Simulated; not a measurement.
# Run report: SnSiH₆S, molecular dynamics (part 1 of 3)

The run: molecular dynamics of SnSiH₆S. Method and program: RKS B3LYP-D4/def2-SVP.

It belongs to a series of runs on one base structure; here: dynamics from the highest image of the converged band. Figures and captions count atoms from 1; the log counts them from 0 in places.

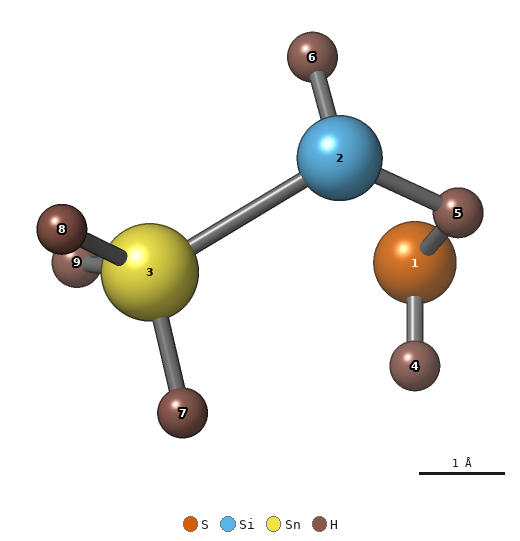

*The input geometry (ball-and-stick view, seen at a tilt; atoms are numbered from 1 in the order of the input). Sticks mark near contacts.*

Input:
```yaml
crystal:
  periodic: [false, false, false]
  atoms:
    - { symbol: S, position_ang: [-2.082723, 0.758134, -0.728995] }
    - { symbol: Si, position_ang: [0.391263, 1.382331, -0.257497] }
    - { symbol: Sn, position_ang: [1.014188, -1.003108, 0.617111] }
    - { symbol: H, position_ang: [-1.770416, -0.197831, -1.63613] }
    - { symbol: H, position_ang: [-0.853047, 1.619588, -1.360411] }
    - { symbol: H, position_ang: [-0.06047, 2.115332, 0.98359] }
    - { symbol: H, position_ang: [0.800588, -2.117509, -0.682597] }
    - { symbol: H, position_ang: [2.656937, -1.108495, 1.133479] }
    - { symbol: H, position_ang: [-0.007721, -1.49474, 1.914248] }
basis:
  gaussian: { orbitals: def2-SVP }
hamiltonian:
  xc: b3lyp
  dispersion: d4
md:
  timestep: 0.5
  n_steps: 200
  ensemble: nve
  temperature: 300.0
  initial_velocities: maxwell_boltzmann
  seed: 3203
```

Run on 2 threads of Arm Neoverse V2, 24 GiB of memory available, shared host.

Run as:
```bash
dft run input.yaml --threads 2 --pin off --max-ram 3072MiB --backend cpu --events-out ev --progress --plain --runs-dir out
```

The program's output:
```
Engine: dft, aarch64-unknown-linux-gnu
Functional definition: B3LYP
  parameter a0 = 0.2
  parameter ax = 0.72
  parameter ac = 0.81
  exchange = (1 - a0 - ax)*slater_x + ax*b88_x + a0*exact_x
  correlation = (1 - ac)*vwn_rpa_c + ac*lyp_c
1050 factors; integrals over basis functions are off by at most 3.1e-4 eV
mean field evaluation 1: about -24636.4087 eV, gradient 1.2e1 eV
mean field evaluation 2: about -24636.6759 eV, gradient 9.5e0 eV
mean field evaluation 4: about -24636.9790 eV, gradient 9.0e-1 eV
mean field evaluation 8: about -24636.9809 eV, gradient 1.6e-2 eV
mean field -24636.98092560 eV, -905.3923494703 hartree, gradient 1.4e-5 eV, S^2 0.000000; 0 other end points of the search recorded, 0 dependent functions left out
the calculation of the forces begins
reference -24636.98120530 eV, -905.3923597491 hartree; 29, 29 occupied and 63, 63 virtual orbitals, 1050 factors
md step     0: t =     0.00 fs  T =   300.0 K  F+E_penalty+E_count = -24637.35428107 eV  E_kin = 0.271446 eV  conserved = -24637.08283507 eV  (24 SCF iters)
these checks for a lower state are left out or cut short: starts, cluster_reference, orbital_swaps, neighbouring_geometries, increment
1050 factors; integrals over basis functions are off by at most 3.1e-4 eV
mean field evaluation 16: about -24636.9764 eV, gradient 1.1e0 eV
mean field -24636.97727278 eV, -905.3922152315 hartree, gradient 6.0e-5 eV, S^2 0.000000; 0 other end points of the search recorded, 0 dependent functions left out
the calculation of the forces begins
reference -24636.97755239 eV, -905.3922255071 hartree; 29, 29 occupied and 63, 63 virtual orbitals, 1050 factors
md step     1: t =     0.50 fs  T =   296.4 K  F+E_penalty+E_count = -24637.35099209 eV  E_kin = 0.268193 eV  conserved = -24637.08279956 eV  (24 SCF iters, 3 dispersion substeps)
[... from here on the SCF iterations and repeated set-up lines of each step are left out, up to the last step ...]
md step     2: t =     1.00 fs  T =   286.2 K  F+E_penalty+E_count = -24637.34166897 eV  E_kin = 0.258951 eV  conserved = -24637.08271779 eV  (24 SCF iters, 3 dispersion substeps)
md step     3: t =     1.50 fs  T =   270.7 K  F+E_penalty+E_count = -24637.32756973 eV  E_kin = 0.244962 eV  conserved = -24637.08260777 eV  (24 SCF iters, 3 dispersion substeps)
md step     4: t =     2.00 fs  T =   251.9 K  F+E_penalty+E_count = -24637.31041823 eV  E_kin = 0.227931 eV  conserved = -24637.08248761 eV  (24 SCF iters, 3 dispersion substeps)
md step     5: t =     2.50 fs  T =   231.8 K  F+E_penalty+E_count = -24637.29211132 eV  E_kin = 0.209737 eV  conserved = -24637.08237456 eV  (24 SCF iters, 3 dispersion substeps)
md step     6: t =     3.00 fs  T =   212.4 K  F+E_penalty+E_count = -24637.27444476 eV  E_kin = 0.192163 eV  conserved = -24637.08228192 eV  (24 SCF iters, 3 dispersion substeps)
md step     7: t =     3.50 fs  T =   195.3 K  F+E_penalty+E_count = -24637.25889504 eV  E_kin = 0.176676 eV  conserved = -24637.08221901 eV  (25 SCF iters, 3 dispersion substeps)
md step     8: t =     4.00 fs  T =   181.6 K  F+E_penalty+E_count = -24637.24647023 eV  E_kin = 0.164280 eV  conserved = -24637.08219006 eV  (25 SCF iters, 3 dispersion substeps)
md step     9: t =     4.50 fs  T =   171.8 K  F+E_penalty+E_count = -24637.23763988 eV  E_kin = 0.155445 eV  conserved = -24637.08219462 eV  (25 SCF iters, 3 dispersion substeps)
md step    10: t =     5.00 fs  T =   165.9 K  F+E_penalty+E_count = -24637.23234272 eV  E_kin = 0.150115 eV  conserved = -24637.08222759 eV  (25 SCF iters, 3 dispersion substeps)
md step    11: t =     5.50 fs  T =   163.3 K  F+E_penalty+E_count = -24637.23006919 eV  E_kin = 0.147789 eV  conserved = -24637.08227991 eV  (25 SCF iters, 3 dispersion substeps)
md step    12: t =     6.00 fs  T =   163.2 K  F+E_penalty+E_count = -24637.23000781 eV  E_kin = 0.147668 eV  conserved = -24637.08233983 eV  (26 SCF iters, 3 dispersion substeps)
md step    13: t =     6.50 fs  T =   164.5 K  F+E_penalty+E_count = -24637.23123477 eV  E_kin = 0.148840 eV  conserved = -24637.08239480 eV  (25 SCF iters, 3 dispersion substeps)
md step    14: t =     7.00 fs  T =   166.3 K  F+E_penalty+E_count = -24637.23291366 eV  E_kin = 0.150480 eV  conserved = -24637.08243340 eV  (25 SCF iters, 3 dispersion substeps)
md step    15: t =     7.50 fs  T =   168.0 K  F+E_penalty+E_count = -24637.23446382 eV  E_kin = 0.152013 eV  conserved = -24637.08245059 eV  (25 SCF iters, 3 dispersion substeps)
md step    16: t =     8.00 fs  T =   169.3 K  F+E_penalty+E_count = -24637.23564256 eV  E_kin = 0.153195 eV  conserved = -24637.08244788 eV  (24 SCF iters, 3 dispersion substeps)
md step    17: t =     8.50 fs  T =   170.3 K  F+E_penalty+E_count = -24637.23651577 eV  E_kin = 0.154081 eV  conserved = -24637.08243484 eV  (24 SCF iters, 3 dispersion substeps)
md step    18: t =     9.00 fs  T =   171.2 K  F+E_penalty+E_count = -24637.23731380 eV  E_kin = 0.154889 eV  conserved = -24637.08242438 eV  (24 SCF iters, 3 dispersion substeps)
md step    19: t =     9.50 fs  T =   172.2 K  F+E_penalty+E_count = -24637.23823011 eV  E_kin = 0.155802 eV  conserved = -24637.08242784 eV  (24 SCF iters, 3 dispersion substeps)
md step    20: t =    10.00 fs  T =   173.3 K  F+E_penalty+E_count = -24637.23924863 eV  E_kin = 0.156800 eV  conserved = -24637.08244882 eV  (25 SCF iters, 3 dispersion substeps)
md step    21: t =    10.50 fs  T =   174.2 K  F+E_penalty+E_count = -24637.24008858 eV  E_kin = 0.157608 eV  conserved = -24637.08248065 eV  (25 SCF iters, 3 dispersion substeps)
md step    22: t =    11.00 fs  T =   174.4 K  F+E_penalty+E_count = -24637.24030318 eV  E_kin = 0.157794 eV  conserved = -24637.08250908 eV  (25 SCF iters, 3 dispersion substeps)
md step    23: t =    11.50 fs  T =   173.5 K  F+E_penalty+E_count = -24637.23949290 eV  E_kin = 0.156974 eV  conserved = -24637.08251900 eV  (25 SCF iters, 3 dispersion substeps)
md step    24: t =    12.00 fs  T =   171.3 K  F+E_penalty+E_count = -24637.23753361 eV  E_kin = 0.155032 eV  conserved = -24637.08250111 eV  (25 SCF iters, 3 dispersion substeps)
md step    25: t =    12.50 fs  T =   168.3 K  F+E_penalty+E_count = -24637.23471533 eV  E_kin = 0.152258 eV  conserved = -24637.08245732 eV  (25 SCF iters, 3 dispersion substeps)
md step    26: t =    13.00 fs  T =   165.0 K  F+E_penalty+E_count = -24637.23172382 eV  E_kin = 0.149326 eV  conserved = -24637.08239829 eV  (25 SCF iters, 3 dispersion substeps)
md step    27: t =    13.50 fs  T =   162.6 K  F+E_penalty+E_count = -24637.22947748 eV  E_kin = 0.147137 eV  conserved = -24637.08234054 eV  (25 SCF iters, 3 dispersion substeps)
md step    28: t =    14.00 fs  T =   162.0 K  F+E_penalty+E_count = -24637.22887711 eV  E_kin = 0.146577 eV  conserved = -24637.08230007 eV  (26 SCF iters, 3 dispersion substeps)
md step    29: t =    14.50 fs  T =   163.9 K  F+E_penalty+E_count = -24637.23055775 eV  E_kin = 0.148270 eV  conserved = -24637.08228794 eV  (25 SCF iters, 3 dispersion substeps)
md step    30: t =    15.00 fs  T =   168.4 K  F+E_penalty+E_count = -24637.23471467 eV  E_kin = 0.152407 eV  conserved = -24637.08230746 eV  (25 SCF iters, 3 dispersion substeps)
md step    31: t =    15.50 fs  T =   175.4 K  F+E_penalty+E_count = -24637.24104383 eV  E_kin = 0.158689 eV  conserved = -24637.08235512 eV  (25 SCF iters, 3 dispersion substeps)
md step    32: t =    16.00 fs  T =   183.9 K  F+E_penalty+E_count = -24637.24879355 eV  E_kin = 0.166372 eV  conserved = -24637.08242183 eV  (26 SCF iters, 3 dispersion substeps)
md step    33: t =    16.50 fs  T =   192.8 K  F+E_penalty+E_count = -24637.25690074 eV  E_kin = 0.174405 eV  conserved = -24637.08249615 eV  (24 SCF iters, 3 dispersion substeps)
md step    34: t =    17.00 fs  T =   200.7 K  F+E_penalty+E_count = -24637.26416912 eV  E_kin = 0.181603 eV  conserved = -24637.08256646 eV  (24 SCF iters, 3 dispersion substeps)
md step    35: t =    17.50 fs  T =   206.5 K  F+E_penalty+E_count = -24637.26945446 eV  E_kin = 0.186832 eV  conserved = -24637.08262264 eV  (24 SCF iters, 3 dispersion substeps)
md step    36: t =    18.00 fs  T =   209.1 K  F+E_penalty+E_count = -24637.27183284 eV  E_kin = 0.189177 eV  conserved = -24637.08265614 eV  (25 SCF iters, 3 dispersion substeps)
md step    37: t =    18.50 fs  T =   207.9 K  F+E_penalty+E_count = -24637.27074297 eV  E_kin = 0.188082 eV  conserved = -24637.08266051 eV  (25 SCF iters, 3 dispersion substeps)
md step    38: t =    19.00 fs  T =   202.8 K  F+E_penalty+E_count = -24637.26609575 eV  E_kin = 0.183464 eV  conserved = -24637.08263173 eV  (24 SCF iters, 3 dispersion substeps)
md step    39: t =    19.50 fs  T =   194.3 K  F+E_penalty+E_count = -24637.25834170 eV  E_kin = 0.175772 eV  conserved = -24637.08256935 eV  (24 SCF iters, 3 dispersion substeps)
md step    40: t =    20.00 fs  T =   183.5 K  F+E_penalty+E_count = -24637.24847631 eV  E_kin = 0.165997 eV  conserved = -24637.08247883 eV  (25 SCF iters, 3 dispersion substeps)
md step    41: t =    20.50 fs  T =   171.9 K  F+E_penalty+E_count = -24637.23795404 eV  E_kin = 0.155582 eV  conserved = -24637.08237164 eV  (25 SCF iters, 3 dispersion substeps)
md step    42: t =    21.00 fs  T =   161.6 K  F+E_penalty+E_count = -24637.22849747 eV  E_kin = 0.146231 eV  conserved = -24637.08226625 eV  (24 SCF iters, 3 dispersion substeps)
md step    43: t =    21.50 fs  T =   154.3 K  F+E_penalty+E_count = -24637.22180935 eV  E_kin = 0.139626 eV  conserved = -24637.08218319 eV  (24 SCF iters, 3 dispersion substeps)
md step    44: t =    22.00 fs  T =   151.5 K  F+E_penalty+E_count = -24637.21925145 eV  E_kin = 0.137112 eV  conserved = -24637.08213927 eV  (24 SCF iters, 3 dispersion substeps)
md step    45: t =    22.50 fs  T =   154.1 K  F+E_penalty+E_count = -24637.22158468 eV  E_kin = 0.139444 eV  conserved = -24637.08214046 eV  (24 SCF iters, 3 dispersion substeps)
md step    46: t =    23.00 fs  T =   162.1 K  F+E_penalty+E_count = -24637.22887006 eV  E_kin = 0.146690 eV  conserved = -24637.08217965 eV  (24 SCF iters, 3 dispersion substeps)
md step    47: t =    23.50 fs  T =   175.0 K  F+E_penalty+E_count = -24637.24057154 eV  E_kin = 0.158332 eV  conserved = -24637.08223931 eV  (24 SCF iters, 3 dispersion substeps)
md step    48: t =    24.00 fs  T =   191.8 K  F+E_penalty+E_count = -24637.25581900 eV  E_kin = 0.173520 eV  conserved = -24637.08229884 eV  (24 SCF iters, 3 dispersion substeps)
md step    49: t =    24.50 fs  T =   211.5 K  F+E_penalty+E_count = -24637.27371487 eV  E_kin = 0.191371 eV  conserved = -24637.08234387 eV  (24 SCF iters, 3 dispersion substeps)
md step    50: t =    25.00 fs  T =   233.4 K  F+E_penalty+E_count = -24637.29354861 eV  E_kin = 0.211175 eV  conserved = -24637.08237347 eV  (24 SCF iters, 3 dispersion substeps)
md step    51: t =    25.50 fs  T =   256.9 K  F+E_penalty+E_count = -24637.31482828 eV  E_kin = 0.232431 eV  conserved = -24637.08239743 eV  (24 SCF iters, 3 dispersion substeps)
md step    52: t =    26.00 fs  T =   281.5 K  F+E_penalty+E_count = -24637.33714380 eV  E_kin = 0.254714 eV  conserved = -24637.08243005 eV  (24 SCF iters, 3 dispersion substeps)
md step    53: t =    26.50 fs  T =   306.7 K  F+E_penalty+E_count = -24637.35995919 eV  E_kin = 0.277476 eV  conserved = -24637.08248278 eV  (24 SCF iters, 3 dispersion substeps)
md step    54: t =    27.00 fs  T =   331.5 K  F+E_penalty+E_count = -24637.38246292 eV  E_kin = 0.299908 eV  conserved = -24637.08255494 eV  (24 SCF iters, 3 dispersion substeps)
md step    55: t =    27.50 fs  T =   354.7 K  F+E_penalty+E_count = -24637.40358372 eV  E_kin = 0.320950 eV  conserved = -24637.08263391 eV  (24 SCF iters, 3 dispersion substeps)
md step    56: t =    28.00 fs  T =   375.2 K  F+E_penalty+E_count = -24637.42218115 eV  E_kin = 0.339480 eV  conserved = -24637.08270068 eV  (24 SCF iters, 3 dispersion substeps)
md step    57: t =    28.50 fs  T =   391.9 K  F+E_penalty+E_count = -24637.43733587 eV  E_kin = 0.354599 eV  conserved = -24637.08273659 eV  (24 SCF iters, 3 dispersion substeps)
md step    58: t =    29.00 fs  T =   404.4 K  F+E_penalty+E_count = -24637.44862599 eV  E_kin = 0.365895 eV  conserved = -24637.08273096 eV  (24 SCF iters, 3 dispersion substeps)
md step    59: t =    29.50 fs  T =   412.9 K  F+E_penalty+E_count = -24637.45628408 eV  E_kin = 0.373600 eV  conserved = -24637.08268401 eV  (25 SCF iters, 3 dispersion substeps)
md step    60: t =    30.00 fs  T =   418.4 K  F+E_penalty+E_count = -24637.46118907 eV  E_kin = 0.378583 eV  conserved = -24637.08260594 eV  (24 SCF iters, 3 dispersion substeps)
md step    61: t =    30.50 fs  T =   422.4 K  F+E_penalty+E_count = -24637.46470644 eV  E_kin = 0.382193 eV  conserved = -24637.08251309 eV  (23 SCF iters, 3 dispersion substeps)
md step    62: t =    31.00 fs  T =   426.6 K  F+E_penalty+E_count = -24637.46843270 eV  E_kin = 0.386009 eV  conserved = -24637.08242334 eV  (24 SCF iters, 3 dispersion substeps)
md step    63: t =    31.50 fs  T =   432.8 K  F+E_penalty+E_count = -24637.47391524 eV  E_kin = 0.391563 eV  conserved = -24637.08235226 eV  (24 SCF iters, 3 dispersion substeps)
md step    64: t =    32.00 fs  T =   442.2 K  F+E_penalty+E_count = -24637.48240873 eV  E_kin = 0.400099 eV  conserved = -24637.08230930 eV  (24 SCF iters, 3 dispersion substeps)
md step    65: t =    32.50 fs  T =   455.8 K  F+E_penalty+E_count = -24637.49471166 eV  E_kin = 0.412412 eV  conserved = -24637.08229919 eV  (24 SCF iters, 3 dispersion substeps)
md step    66: t =    33.00 fs  T =   473.9 K  F+E_penalty+E_count = -24637.51108527 eV  E_kin = 0.428763 eV  conserved = -24637.08232188 eV  (24 SCF iters, 3 dispersion substeps)
md step    67: t =    33.50 fs  T =   496.1 K  F+E_penalty+E_count = -24637.53124258 eV  E_kin = 0.448868 eV  conserved = -24637.08237434 eV  (23 SCF iters, 3 dispersion substeps)
md step    68: t =    34.00 fs  T =   521.6 K  F+E_penalty+E_count = -24637.55438322 eV  E_kin = 0.471931 eV  conserved = -24637.08245186 eV  (23 SCF iters, 3 dispersion substeps)
md step    69: t =    34.50 fs  T =   549.0 K  F+E_penalty+E_count = -24637.57926241 eV  E_kin = 0.496715 eV  conserved = -24637.08254711 eV  (23 SCF iters, 3 dispersion substeps)
md step    70: t =    35.00 fs  T =   576.5 K  F+E_penalty+E_count = -24637.60430624 eV  E_kin = 0.521657 eV  conserved = -24637.08264897 eV  (23 SCF iters, 3 dispersion substeps)
md step    71: t =    35.50 fs  T =   602.4 K  F+E_penalty+E_count = -24637.62779157 eV  E_kin = 0.545050 eV  conserved = -24637.08274178 eV  (23 SCF iters, 3 dispersion substeps)
md step    72: t =    36.00 fs  T =   624.7 K  F+E_penalty+E_count = -24637.64809368 eV  E_kin = 0.565285 eV  conserved = -24637.08280866 eV  (23 SCF iters, 3 dispersion substeps)
md step    73: t =    36.50 fs  T =   642.3 K  F+E_penalty+E_count = -24637.66396024 eV  E_kin = 0.581124 eV  conserved = -24637.08283602 eV  (23 SCF iters, 3 dispersion substeps)
md step    74: t =    37.00 fs  T =   654.2 K  F+E_penalty+E_count = -24637.67473657 eV  E_kin = 0.591918 eV  conserved = -24637.08281887 eV  (24 SCF iters, 3 dispersion substeps)
md step    75: t =    37.50 fs  T =   660.6 K  F+E_penalty+E_count = -24637.68046091 eV  E_kin = 0.597697 eV  conserved = -24637.08276435 eV  (24 SCF iters, 3 dispersion substeps)
md step    76: t =    38.00 fs  T =   662.1 K  F+E_penalty+E_count = -24637.68178630 eV  E_kin = 0.599098 eV  conserved = -24637.08268840 eV  (24 SCF iters, 3 dispersion substeps)
md step    77: t =    38.50 fs  T =   660.0 K  F+E_penalty+E_count = -24637.67976010 eV  E_kin = 0.597150 eV  conserved = -24637.08261023 eV  (24 SCF iters, 3 dispersion substeps)
md step    78: t =    39.00 fs  T =   655.4 K  F+E_penalty+E_count = -24637.67554186 eV  E_kin = 0.592995 eV  conserved = -24637.08254648 eV  (24 SCF iters, 3 dispersion substeps)
md step    79: t =    39.50 fs  T =   649.5 K  F+E_penalty+E_count = -24637.67015495 eV  E_kin = 0.587649 eV  conserved = -24637.08250617 eV  (24 SCF iters, 3 dispersion substeps)
md step    80: t =    40.00 fs  T =   643.1 K  F+E_penalty+E_count = -24637.66434270 eV  E_kin = 0.581854 eV  conserved = -24637.08248880 eV  (24 SCF iters, 3 dispersion substeps)
md step    81: t =    40.50 fs  T =   636.7 K  F+E_penalty+E_count = -24637.65854618 eV  E_kin = 0.576057 eV  conserved = -24637.08248939 eV  (26 SCF iters, 3 dispersion substeps)
md step    82: t =    41.00 fs  T =   630.5 K  F+E_penalty+E_count = -24637.65295729 eV  E_kin = 0.570456 eV  conserved = -24637.08250151 eV  (25 SCF iters, 3 dispersion substeps)
md step    83: t =    41.50 fs  T =   624.5 K  F+E_penalty+E_count = -24637.64759195 eV  E_kin = 0.565071 eV  conserved = -24637.08252078 eV  (25 SCF iters, 3 dispersion substeps)
md step    84: t =    42.00 fs  T =   618.7 K  F+E_penalty+E_count = -24637.64233978 eV  E_kin = 0.559795 eV  conserved = -24637.08254526 eV  (25 SCF iters, 3 dispersion substeps)
md step    85: t =    42.50 fs  T =   612.7 K  F+E_penalty+E_count = -24637.63698216 eV  E_kin = 0.554408 eV  conserved = -24637.08257421 eV  (25 SCF iters, 3 dispersion substeps)
md step    86: t =    43.00 fs  T =   606.3 K  F+E_penalty+E_count = -24637.63119455 eV  E_kin = 0.548587 eV  conserved = -24637.08260760 eV  (24 SCF iters, 3 dispersion substeps)
md step    87: t =    43.50 fs  T =   598.9 K  F+E_penalty+E_count = -24637.62455500 eV  E_kin = 0.541913 eV  conserved = -24637.08264219 eV  (23 SCF iters, 3 dispersion substeps)
md step    88: t =    44.00 fs  T =   590.1 K  F+E_penalty+E_count = -24637.61659080 eV  E_kin = 0.533918 eV  conserved = -24637.08267291 eV  (23 SCF iters, 3 dispersion substeps)
md step    89: t =    44.50 fs  T =   579.3 K  F+E_penalty+E_count = -24637.60686206 eV  E_kin = 0.524169 eV  conserved = -24637.08269269 eV  (23 SCF iters, 3 dispersion substeps)
md step    90: t =    45.00 fs  T =   566.3 K  F+E_penalty+E_count = -24637.59506740 eV  E_kin = 0.512372 eV  conserved = -24637.08269587 eV  (22 SCF iters, 3 dispersion substeps)
md step    91: t =    45.50 fs  T =   550.9 K  F+E_penalty+E_count = -24637.58112998 eV  E_kin = 0.498449 eV  conserved = -24637.08268097 eV  (22 SCF iters, 3 dispersion substeps)
md step    92: t =    46.00 fs  T =   533.3 K  F+E_penalty+E_count = -24637.56522079 eV  E_kin = 0.482569 eV  conserved = -24637.08265151 eV  (22 SCF iters, 3 dispersion substeps)
md step    93: t =    46.50 fs  T =   514.0 K  F+E_penalty+E_count = -24637.54769840 eV  E_kin = 0.465082 eV  conserved = -24637.08261689 eV  (22 SCF iters, 3 dispersion substeps)
md step    94: t =    47.00 fs  T =   493.3 K  F+E_penalty+E_count = -24637.52897237 eV  E_kin = 0.446385 eV  conserved = -24637.08258737 eV  (23 SCF iters, 3 dispersion substeps)
md step    95: t =    47.50 fs  T =   471.7 K  F+E_penalty+E_count = -24637.50935375 eV  E_kin = 0.426784 eV  conserved = -24637.08256931 eV  (24 SCF iters, 3 dispersion substeps)
md step    96: t =    48.00 fs  T =   449.2 K  F+E_penalty+E_count = -24637.48897208 eV  E_kin = 0.406413 eV  conserved = -24637.08255935 eV  (24 SCF iters, 3 dispersion substeps)
md step    97: t =    48.50 fs  T =   425.8 K  F+E_penalty+E_count = -24637.46782925 eV  E_kin = 0.385283 eV  conserved = -24637.08254579 eV  (24 SCF iters, 3 dispersion substeps)
md step    98: t =    49.00 fs  T =   401.7 K  F+E_penalty+E_count = -24637.44598679 eV  E_kin = 0.363474 eV  conserved = -24637.08251273 eV  (24 SCF iters, 3 dispersion substeps)
md step    99: t =    49.50 fs  T =   377.3 K  F+E_penalty+E_count = -24637.42381187 eV  E_kin = 0.341363 eV  conserved = -24637.08244910 eV  (24 SCF iters, 3 dispersion substeps)
md step   100: t =    50.00 fs  T =   353.4 K  F+E_penalty+E_count = -24637.40214819 eV  E_kin = 0.319791 eV  conserved = -24637.08235682 eV  (24 SCF iters, 3 dispersion substeps)
```

Timing: the B3LYP-D4/def2-SVP dynamics run behind this (9 atoms in its input) took 6.2 min of wall time on 2 threads of Arm Neoverse V2. The machine was shared, and the program was a development build.
